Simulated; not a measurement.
**H-SiSi-Cl chair bilayer (AA) in a perpendicular field**

Aim: how the H-SiSi-Cl chair bilayer (AA) screens a field along its normal, and what the field does to its bands. A positive field points along +c.

Program: an electronic-structure code. Level of theory: plane-wave DFT, r2SCAN-D4, built-in PAW. Results are calculated unless marked as measured.

## 1. Set-up

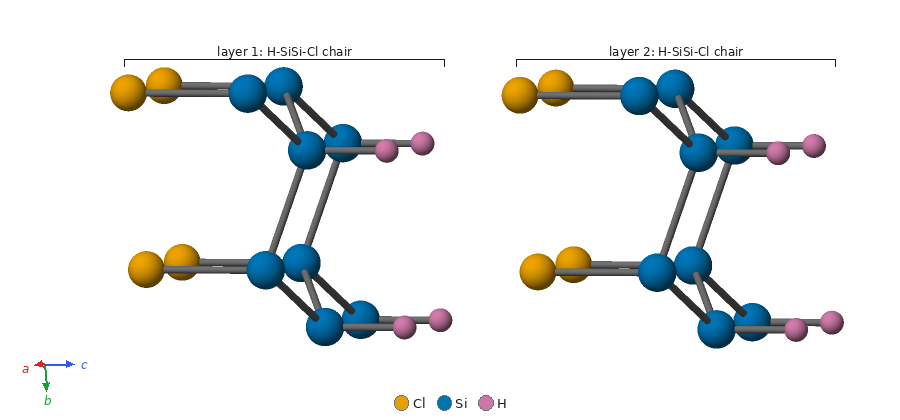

Start, viewed from the side, with the c axis across the page; chlorine orange, silicon blue, hydrogen pink. 2×2×1 cells are drawn.

The cell holds 8 atoms: 2 Cl, 4 Si and 2 H. Its edges and angles: a = 3.663 Å, b = 3.663 Å, c = 53.580 Å, α = 90.0°, β = 90.0°, γ = 120.0°. Regions: layer 1: H-SiSi-Cl chair, 4 atoms (1 Cl, 2 Si and 1 H); layer 2: H-SiSi-Cl chair, 4 atoms (1 Cl, 2 Si and 1 H). Vacuum lies along c.

## 2. Relaxation

The starting cell is a guess, so the in-plane lattice and the atoms are relaxed first, with the slab cut off from its images along the normal.

The input, input.yaml:

```yaml
crystal:
  lattice:
    - [3.663, 0.0, 0.0]
    - [-1.8315, 3.1722510541, 0.0]
    - [0.0, 0.0, 53.5799999988]
  atoms:
    - { symbol: Cl, position: [0.6666666667, 0.3333333333, 0.3947368421] }
    - { symbol: Si, position: [0.6666666667, 0.3333333333, 0.4344904815] }
    - { symbol: Si, position: [0.3333333333, 0.6666666667, 0.4483016051] }
    - { symbol: H, position: [0.3333333333, 0.6666666667, 0.4748040313] }
    - { symbol: Cl, position: [0.6666666667, 0.3333333333, 0.5251959687] }
    - { symbol: Si, position: [0.6666666667, 0.3333333333, 0.5649496081] }
    - { symbol: Si, position: [0.3333333333, 0.6666666667, 0.5787607316] }
    - { symbol: H, position: [0.3333333333, 0.6666666667, 0.6052631579] }
  periodic: [true, true, false]
kpoints:
  mp_grid: { grid: [12, 12, 1] }
hamiltonian:
  xc: r2scan
  dispersion: d4
scf:
  occupations: { method: fermi_dirac, width: 0.05 }
  convergence: { dr2_threshold: 1.0e-09 }
relax:
  f_tol: 0.004
  max_steps: 90
  cell: {}
output:
  write_potential: true
  write_density: true
  volumetric_format: npy
```

Run with:

```bash
$ dft run input.yaml --threads 4 --pin off --max-ram 6144MiB --backend cpu --events-out ev --progress --plain --runs-dir out
```

Numbers of over 12 decimals in the logs are rounded to 6 here.

What it wrote:

```text
Warning: relax.cell: scf.convergence.dr2_threshold = 1e-9 eV is looser than the 1.76663463165e-10 eV advised for a relaxation that steers and ends on the stress (1e-10 eV for each atom of the cell: 8, times the square of relax.cell.stress_2d_tol = 0.05 N/m over 21.3 Å (the atoms' height at the walk's start and 5 Å past either face), 2.350e-2 GPa, over a crystal's default 0.05). What an SCF threshold leaves in a stress goes as its square root, and in the free energy as the threshold itself, and one threshold admits the most on a small cell: [figures from the program's tests cut] Set scf.convergence.dr2_threshold to 1.76663463165e-10 eV or tighter. [rest of the remark cut]
Engine: dft, aarch64-unknown-linux-gnu
Pseudopotentials: kind: paw
Pseudopotential: Cl, paw, valence charge 7, recommended cutoff 500 eV (meta_gga), Cl.paw
Pseudopotential: Si, paw, valence charge 4, recommended cutoff 500 eV (meta_gga), Si.paw
Pseudopotential: H, paw, valence charge 1, recommended cutoff 500 eV (meta_gga), H.paw
Functional definition: r2SCAN
  parameter k0 = 0.174
  parameter k1 = 0.065
  parameter a1 = 4.9479
  exchange = r2scan_x(k0 = k0, k1 = k1, a1 = a1)
  correlation = r2scan_c
Crystal: 8 atoms, lattice volume = 622.597 Å³
Basis set: ecut = 500 eV, 15939 PW (Γ), exchange–correlation on 108×108×1600 points (64 copies of the dense FFT grid, shifted against one another)
Bands: 24, of which v1, the nominal top of the filled ones, is band 16 counted from 1 (15 counted from 0)
Symmetry: 6 space group operations
Space group: P3m1 (ITA 156), of the structure as read, at distance tolerance 8.5e-5 Å
k-points: 19 of 144 (time reversal used)
Non-local potential: Cl, projectors of the file, l = 0: 2, l = 1: 2, l = 2: 2
Non-local potential: Si, projectors of the file, l = 0: 2, l = 1: 2, l = 2: 2
Non-local potential: H, projectors of the file, l = 0: 2, l = 1: 1
PAW form: soft (Blöchl's): semilocal exchange-correlation on the pseudo side does not see the compensation charge
PAW frozen core: Cl, regenerated for the run's functional (the file was generated under x = pbe(κ = 0.804, μ = 0.219515), c = pbe(β = 0.066725))
PAW frozen core: Si, regenerated for the run's functional (the file was generated under x = pbe(κ = 0.804, μ = 0.219515), c = pbe(β = 0.066725))
PAW one-centre angular grid: Cl, 302 points (default); XC on 160 Gauss nodes
PAW one-centre angular grid: Si, 302 points (default); XC on 160 Gauss nodes
PAW one-centre angular grid: H, 302 points (default); XC on 160 Gauss nodes
Initial density: superposition of atomic densities (neutral atoms: chi_scale 0, normalization atom), corrected by the library's trained network
Initial wavefunctions: pseudopotential atomic-orbital guess
Functional: x = r2scan, c = r2scan; τ floored in thin density (d = 2e-4 eV/Å³)
SCF iter   1: F=—  HF=-4757.917726 eV  |F-HF|=—  |Δ(HF+E_count)|=         —  Δρ=2.65e-3  dr2=6.99e-2  dr2_τ=7.42e-2  ethr=1.77e-3  ⟨swp⟩=13.8  Hψ=4237  notcnv=0  defer=12
preconditioner: auto → Resta (q_TF=auto, 1.664 Å⁻¹)  ε∞=1.8  [insulator: Δε(μ)=0.907 eV  Ē_g=8.931 eV  σ=0.050 eV  W_gap=1.00  n_scr=28 (ndim 8)  ℏωp=7.9 eV  f_vac=0.731  D(μ)=0.00/eV (n_scr^D=0)  ε∞_Penn≈1.8  vacuum switching on, ρ_ref=5.8e-3 e/Å³]
SCF iter   2: F=—  HF=-4757.922880 eV  |F-HF|=—  |Δ(HF+E_count)|=   5.15e-3  Δρ=1.43e-3  dr2=2.08e-2  dr2_τ=3.34e-4  ethr=2.19e-4  ⟨swp⟩=5.2  Hψ=1305  notcnv=0  defer=40
SCF iter   3: F=—  HF=-4757.921857 eV  |F-HF|=—  |Δ(HF+E_count)|=   1.02e-3  Δρ=8.42e-4  dr2=8.66e-3  dr2_τ=1.18e-4  ethr=6.50e-5  ⟨swp⟩=3.4  Hψ=923  notcnv=0  defer=41
SCF iter   4: F=—  HF=-4757.921464 eV  |F-HF|=—  |Δ(HF+E_count)|=   3.93e-4  Δρ=2.59e-4  dr2=6.43e-4  dr2_τ=4.68e-5  ethr=2.71e-5  ⟨swp⟩=3.5  Hψ=997  notcnv=0  defer=39
SCF iter   5: F=—  HF=-4757.921509 eV  |F-HF|=—  |Δ(HF+E_count)|=   4.46e-5  Δρ=8.34e-5  dr2=7.47e-5  dr2_τ=2.18e-6  ethr=2.01e-6  ⟨swp⟩=3.4  Hψ=931  notcnv=0  defer=39
SCF iter   6: F=—  HF=-4757.921538 eV  |F-HF|=—  |Δ(HF+E_count)|=   2.96e-5  Δρ=3.34e-5  dr2=2.47e-5  dr2_τ=4.67e-7  ethr=2.33e-7  ⟨swp⟩=2.3  Hψ=751  notcnv=0  defer=39
SCF iter   7: F=—  HF=-4757.921540 eV  |F-HF|=—  |Δ(HF+E_count)|=   1.89e-6  Δρ=1.46e-5  dr2=3.71e-6  dr2_τ=8.58e-8  ethr=7.73e-8  ⟨swp⟩=2.8  Hψ=681  notcnv=0  defer=39
SCF iter   8: F=—  HF=-4757.921541 eV  |F-HF|=—  |Δ(HF+E_count)|=   1.11e-6  Δρ=4.24e-6  dr2=1.52e-7  dr2_τ=3.37e-9  ethr=1.16e-8  ⟨swp⟩=2.9  Hψ=761  notcnv=0  defer=39
SCF iter   9: F=—  HF=-4757.921522 eV  |F-HF|=—  |Δ(HF+E_count)|=   1.99e-5  Δρ=1.77e-6  dr2=1.93e-8  dr2_τ=1.06e-9  ethr=4.74e-10  ⟨swp⟩=3.3  Hψ=952  notcnv=0  defer=40
SCF iter  10: F=—  HF=-4757.921522 eV  |F-HF|=—  |Δ(HF+E_count)|=   3.16e-8  Δρ=4.46e-7  dr2=1.58e-9  dr2_τ=7.54e-11  ethr=6.02e-11  ⟨swp⟩=2.6  Hψ=801  notcnv=0  defer=40
SCF iter  11: F=-4757.921522 eV  HF=-4757.921522 eV  |F-HF|=3.99e-10  |Δ(HF+E_count)|=   3.05e-9  Δρ=9.03e-8  dr2=6.14e-11  dr2_τ=2.91e-12  ethr=3.13e-12  ⟨swp⟩=11.1  Hψ=3354  notcnv=0
SCF 1 converged in 11 iterations: F = -4757.921522 eV  dr2 = 6.14e-11
  greatest PAW one-centre occupation: 0.933 electrons in one spin orbital (limit 2), on the Cl atom at site 4 (counted from 0), in its partial waves of l = 0
relax step   1: F+E_penalty+E_count = -4757.92152157 eV  Δ(F+E_penalty+E_count) = +0.000e0 eV  max|allowed force component| = 1.969e0 eV/Å  Δτ_max = 0.0000 Å  P = +12.853 N/m  Ω = 622.597 Å³  fix = [c, alpha, beta]  reactions: c +0.000 N/m  (11 SCF iters, accepted)
Crystal: 8 atoms, lattice volume = 671.539 Å³
Basis set: ecut = 500 eV, 16845 PW (Γ), exchange–correlation on 108×108×1600 points (64 copies of the dense FFT grid, shifted against one another)
Initial density: handed on by an earlier stage of this run
Initial wavefunctions: those handed on with the density
iter 1 solved again at ethr=1.20e-3 eV; its pass at ethr=3.10e-3 eV (dr2=3.85e-1 eV) is discarded
SCF iter   1: F=—  HF=-4758.185589 eV  |F-HF|=—  |Δ(HF+E_count)|=         —  Δρ=8.35e-3  dr2=3.93e-1  dr2_τ=4.20e-1  ethr=1.20e-3  ⟨swp⟩=2.1  Hψ=3831  notcnv=0
preconditioner: auto → Resta (q_TF=auto, 1.643 Å⁻¹)  ε∞=1.7  [insulator: Δε(μ)=0.442 eV  Ē_g=8.837 eV  σ=0.050 eV  W_gap=0.97  n_scr=28 (ndim 8)  ℏωp=7.6 eV  f_vac=0.746  D(μ)=0.02/eV (n_scr^D=0)  ε∞_Penn≈1.7  vacuum switching on, ρ_ref=5.7e-3 e/Å³]
SCF iter   2: F=—  HF=-4758.523190 eV  |F-HF|=—  |Δ(HF+E_count)|=   3.38e-1  Δρ=3.71e-3  dr2=1.03e-1  dr2_τ=2.03e-3  ethr=1.20e-3  ⟨swp⟩=4.5  Hψ=1256  notcnv=0  defer=2
[...]
Basis set: ecut = 500 eV, 17541 PW (Γ), exchange–correlation on 120×120×1600 points (64 copies of the dense FFT grid, shifted against one another)
Initial wavefunctions: pseudopotential atomic-orbital guess (no wavefunctions were taken with the density)
iter 1 solved again at ethr=1.04e-6 eV; its pass at ethr=3.10e-3 eV (dr2=3.32e-4 eV) is discarded
SCF iter   1: F=—  HF=-4758.607914 eV  |F-HF|=—  |Δ(HF+E_count)|=         —  Δρ=6.97e-5  dr2=2.56e-6  dr2_τ=5.53e-6  ethr=1.04e-6  ⟨swp⟩=4.8  Hψ=5896  notcnv=0
preconditioner: auto → Resta (q_TF=auto, 1.633 Å⁻¹)  ε∞=1.7  [insulator: Δε(μ)=0.903 eV  Ē_g=8.910 eV  σ=0.050 eV  W_gap=1.00  n_scr=26 (ndim 8)  ℏωp=7.5 eV  f_vac=0.744  D(μ)=0.00/eV (n_scr^D=0)  ε∞_Penn≈1.7  vacuum switching on, ρ_ref=5.8e-3 e/Å³]
SCF iter   2: F=—  HF=-4758.607977 eV  |F-HF|=—  |Δ(HF+E_count)|=   6.28e-5  Δρ=3.58e-5  dr2=1.59e-6  dr2_τ=3.51e-6  ethr=8.00e-9  ⟨swp⟩=4.4  Hψ=1491  notcnv=0
SCF iter   3: F=—  HF=-4758.608230 eV  |F-HF|=—  |Δ(HF+E_count)|=   2.53e-4  Δρ=1.63e-5  dr2=8.28e-7  dr2_τ=5.78e-7  ethr=4.98e-9  ⟨swp⟩=3.2  Hψ=1065  notcnv=0
SCF iter   4: F=—  HF=-4758.608333 eV  |F-HF|=—  |Δ(HF+E_count)|=   1.03e-4  Δρ=2.61e-6  dr2=7.51e-8  dr2_τ=9.58e-9  ethr=2.59e-9  ⟨swp⟩=3.3  Hψ=1134  notcnv=0
SCF iter   5: F=—  HF=-4758.608337 eV  |F-HF|=—  |Δ(HF+E_count)|=   3.97e-6  Δρ=8.60e-7  dr2=2.23e-8  dr2_τ=3.96e-10  ethr=2.35e-10  ⟨swp⟩=2.9  Hψ=1029  notcnv=0  defer=4
SCF iter   6: F=—  HF=-4758.608337 eV  |F-HF|=—  |Δ(HF+E_count)|=   1.24e-7  Δρ=2.42e-7  dr2=1.66e-9  dr2_τ=5.02e-11  ethr=6.96e-11  ⟨swp⟩=2.6  Hψ=766  notcnv=0  defer=4
iter 7 met the thresholds in force, and the SCF goes on: an eigenvalue changes by 3.14 meV, over its tolerance of 1.10 meV (output.eigenvalues, Limitations)
SCF iter   7: F=-4758.608337 eV  HF=-4758.608337 eV  |F-HF|=2.72e-10  |Δ(HF+E_count)|=   7.57e-9  Δρ=8.71e-8  dr2=2.75e-10  dr2_τ=3.54e-12  ethr=3.13e-12  ⟨swp⟩=17.4  Hψ=4107  notcnv=0
iter 8 met the thresholds in force, and the SCF goes on: an eigenvalue changes by 3.64 meV, over its tolerance of 1.08 meV (output.eigenvalues, Limitations)
SCF iter   8: F=-4758.608337 eV  HF=-4758.608337 eV  |F-HF|=2.92e-10  |Δ(HF+E_count)|=  3.91e-11  Δρ=5.12e-8  dr2=1.13e-10  dr2_τ=2.02e-12  ethr=1.00e-12  ⟨swp⟩=6.6  Hψ=2608  notcnv=0
Mixer restart at iter 8: flushing history
SCF iter   9: F=-4758.608337 eV  HF=-4758.608337 eV  |F-HF|=1.33e-9  |Δ(HF+E_count)|=  7.27e-10  Δρ=1.55e-7  dr2=1.40e-9  dr2_τ=9.83e-12  ethr=1.00e-12  ⟨swp⟩=2.5  Hψ=729  notcnv=0  κ⁻¹=1.0e0(r=1)
SCF iter  10: F=-4758.608337 eV  HF=-4758.608337 eV  |F-HF|=3.46e-11  |Δ(HF+E_count)|=  2.90e-10  Δρ=1.62e-8  dr2=7.37e-12  dr2_τ=7.89e-14  ethr=1.00e-12  ⟨swp⟩=8.2  Hψ=2893  notcnv=0
SCF 7 converged in 10 iterations: F = -4758.608337 eV  dr2 = 7.37e-12
relax step   7: F+E_penalty+E_count = -4758.60833697 eV  Δ(F+E_penalty+E_count) = -1.798e-3 eV  max|allowed force component| = 7.102e-4 eV/Å  Δτ_max = 0.0000 Å  P = +0.012 N/m  Ω = 695.327 Å³  fix = [c, alpha, beta]  reactions: c +0.000 N/m  stress off target by 1.17e-2 N/m on what of the cell is left free  SCF on the basis re-selected at this cell (its energy is not comparable with the rows above)  (10 SCF iters)
basis re-selected at this cell: Δ(F+E_penalty+E_count) = -1.798e-3 eV, ΔP = +0.009 N/m vs the last step (what re-selecting the basis moved, of the pressure what is left beyond the Pulay correction that the steps carried, after the strain that the cell walked since its last selection, with what the two solves' SCF thresholds leave and, on support functions, any second-order correction that the steps lacked; it is no measure of the basis error at this ecutwfc). The dense FFT grid was sized anew with the basis: this SCF ran on 30×30×400 points, the steps before it on 27×27×400, so part of this shift can come from that change (see relax.cell in the input reference). [rest of the remark cut]
WARN: The output density's exchange-correlation potential varies sharply where the density is thin. Do not read a vacuum level from v_tot or v_xc, or from such a field of the output density. On a cell that repeats whose density bears no net charge and no dipole along the vacuum's axis use v_es (v_loc + v_h of the components); under efield.dipole_correction with no amplitude use v_es + v_field, which holds any externa [...]
SCF converged after 10 iterations
an eigenvalue changed by more than its tolerance at an iteration that met the thresholds in force, so the SCF went on 2 times, its first undamped step at iteration 8: the last check found none over its tolerance
Free energy (F): -4758.608337 eV
Harris-Foulkes:  -4758.608337 eV  (|F-HF|=3.46e-11)
Internal energy: -4758.608330 eV  (E = F + TS)
E sigma→0 (E₀):  -4758.608334 eV
Entropy (-TS):   -0.000007 eV (-0.001 meV/atom)
Fermi energy:    -4.561927 eV
--- Per-component energies (eV) ---
  E_band       = -368.156153
  E_kinetic    = 510.687197
  E_local      = -66993.144599  (includes V_loc(G=0)·N_el)
  E_nonlocal   = 159.442408
  E_hartree    = 33212.912155
  E_xc         = -431.265984
  E_vxc        = -493.218872  (∫ρ·V_xc dr)
  E_paw        = -3412.038840  (= ΣΔE_a)
  E_vpaw       = -1.833865  (= ΣTr[D̂ρ^β])
  E_aug_tail   = -0.000789  (compensation charges beyond the density's cutoff)
  E_vtau       = 24.087885  (kinetic-family band-sum trace: ∫τ·v_τ [+ j·A + Jᵃ·Aᵃ] dr)
  E_ewald      = 32195.834930
  E_disp       = -0.456262  (pairwise vdW)
  E_core_change = -0.578546  (= ΣΔE_core)
  E_smearing   = -0.000007  (= −TS)
  E_closure    = -0.000000  (closes the sum)
  Σ components = -4758.608337   (vs F -4758.608337, Δ=0.00e0)
--- Forces (eV/Å), atoms counted from 1 ---
  atom   1  Cl     0.00000000    -0.00000000    -0.00038935
  atom   2  Si    -0.00000000     0.00000000     0.00060685
  atom   3  Si     0.00000000    -0.00000000     0.00037828
  atom   4  H      0.00000000    -0.00000000    -0.00065606
  atom   5  Cl    -0.00000000     0.00000000    -0.00036587
  atom   6  Si     0.00000000     0.00000000     0.00070701
  atom   7  Si     0.00000000    -0.00000000     0.00021899
  atom   8  H      0.00000000    -0.00000000    -0.00052563
  max |Σ_I F_I| component: 2.58e-5 eV/Å
--- 2D stress c σ (N/m, compression-positive) ---
        0.011733      -0.000000       0.000000
       -0.000000       0.011733       0.000000
        0.000000       0.000000       0.000000
  P = ½ c Tr σ = 0.0117 N/m
--- Band table (eV; the first three rows and the last of 19) ---
  k-point 0: bands = [... 12 lower, -6.2240, -6.2240, -4.9892, -4.9892, -4.0677, -2.8557, -2.2360, -2.2360, ... 4 higher]
  k-point 1: bands = [... 12 lower, -6.7690, -6.3603, -5.5352, -5.1252, -3.7047, -2.4898, -2.2960, -1.9345, ... 4 higher]
  k-point 2: bands = [... 12 lower, -7.6555, -6.6637, -6.4252, -5.4277, -3.4719, -2.3147, -2.2527, -1.1607, ... 4 higher]
  k-point 18: bands = [... 12 lower, -8.7479, -8.5730, -7.4973, -7.3453, -2.3443, -1.5333, -0.9885, -0.6100, ... 4 higher]
  the weakly bound empty levels are not read free of the cell's end (no_gap_told)
--- Relaxed structure (6 steps of the walk, 6 accepted, 1 SCFs on fresh bases) ---
  F+E_penalty+E_count = -4758.60833697 eV   max|allowed force component| = 7.102e-4 eV/Å   (the final SCF, on the basis selected at the relaxed cell)
  cell:  # Å, volume = 695.3272 Å³
    - [3.871043, 0, 0]
    - [-1.935521, 3.352421, 0]
    - [0, 0, 53.5799999988]
  atoms:
    - { symbol: Cl, position: [0.666667, 0.333333, 0.399945] }
    - { symbol: Si, position: [0.666667, 0.333333, 0.438409] }
    - { symbol: Si, position: [0.333333, 0.666667, 0.452025] }
    - { symbol: H, position: [0.333333, 0.666667, 0.479893] }
    - { symbol: Cl, position: [0.666667, 0.333333, 0.521420] }
    - { symbol: Si, position: [0.666667, 0.333333, 0.559887] }
    - { symbol: Si, position: [0.333333, 0.666667, 0.573511] }
    - { symbol: H, position: [0.333333, 0.666667, 0.601413] }
```

Wall time 2.9 min (4 threads of Arm Neoverse V1, shared host); peak memory 2.1 GiB.

Relaxation path:

| step | energy less that of the first step (eV) | largest force component (eV/Å) | volume (Å³) |
| --- | --- | --- | --- |
| 1 | 0.0000 | 1.9687 | 622.60 |
| 2 | -0.6053 | 0.5960 | 671.54 |
| 3 | -0.6774 | 0.2140 | 688.27 |
| 4 | -0.6846 | 0.0849 | 695.51 |
| 5 | -0.6850 | 0.0104 | 695.16 |
| 6 | -0.6850 | 0.0008 | 695.33 |
| 7* | -0.6868 | 0.0007 | 695.33 |

Relaxation steps marked * repeat the geometry before them on a plane-wave basis chosen anew for their cell, so energy and pressure can jump there.

Forces are held to the 6 operations that the run works with; a distortion that breaks them can't arise in this run.

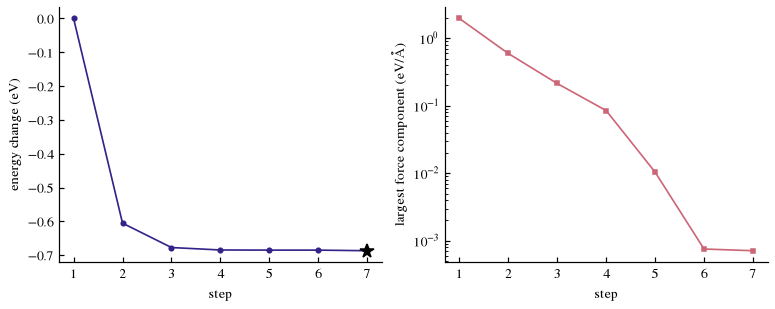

Energy and largest force along the relaxation. Stars mark steps on a basis chosen anew.

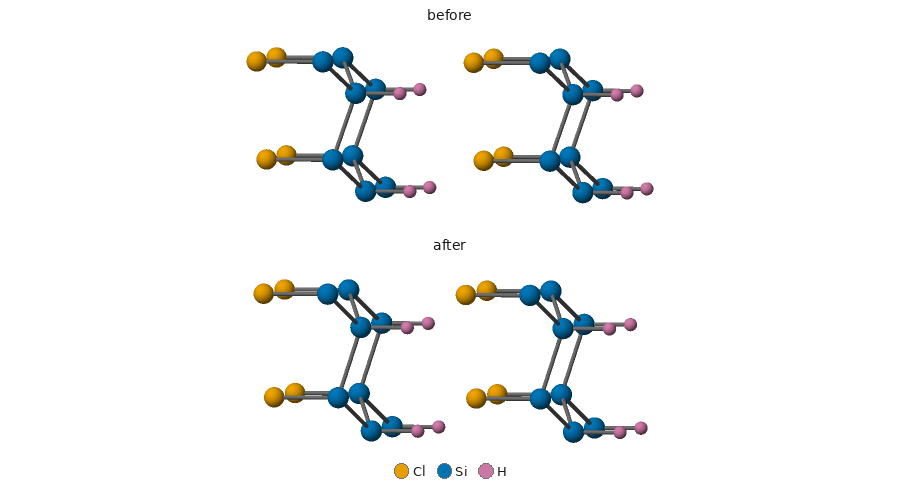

The structure before and after the relaxation, drawn at the same scale.

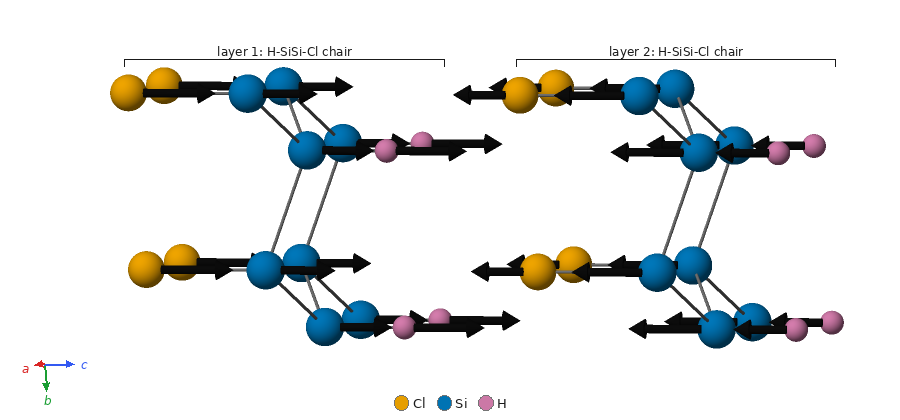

Displacements in the relaxation, exaggerated, measured against the changing cell; the longest in the cell stands for 0.28 Å. 2×2×1 cells are drawn.

| cell as run | before | after | change |
| --- | --- | --- | --- |
| a (Å) | 3.663 | 3.871 | +5.7 % |
| b (Å) | 3.663 | 3.871 | +5.7 % |

The atoms that moved most (Å, along periodic axes as changes of fractional coordinates times the final cell, across vacuum about the mean position):

| atom | dx | dy | dz | length |
| --- | --- | --- | --- | --- |
| Si7 | 0.000 | 0.000 | -0.281 | 0.281 |
| Cl1 | 0.000 | 0.000 | 0.279 | 0.279 |
| H4 | 0.000 | 0.000 | 0.273 | 0.273 |
| Si6 | 0.000 | 0.000 | -0.271 | 0.271 |
| Si2 | 0.000 | 0.000 | 0.210 | 0.210 |
| H8 | 0.000 | 0.000 | -0.206 | 0.206 |
| Cl5 | 0.000 | 0.000 | -0.202 | 0.202 |
| Si3 | 0.000 | 0.000 | 0.199 | 0.199 |

The lattice constant a goes from 3.663 to 3.871 Å.

[end of part 1 of 4]

[Logs are printed without paths, hosts, clocks, repeated set-up lines and the standing remarks that a program may print on its own settings, such as how far it seeks lower states.]

[Hosts, paths, dates, database ids (printed as entryN), source tags and the programs' standing remarks are cut or masked in the printed files.]

[Maps of the electrostatic potential energy from the program leave out the sawtooth potential of an applied field or a dipole correction, so their vacuum need not be flat; planar profiles and work functions include it.]
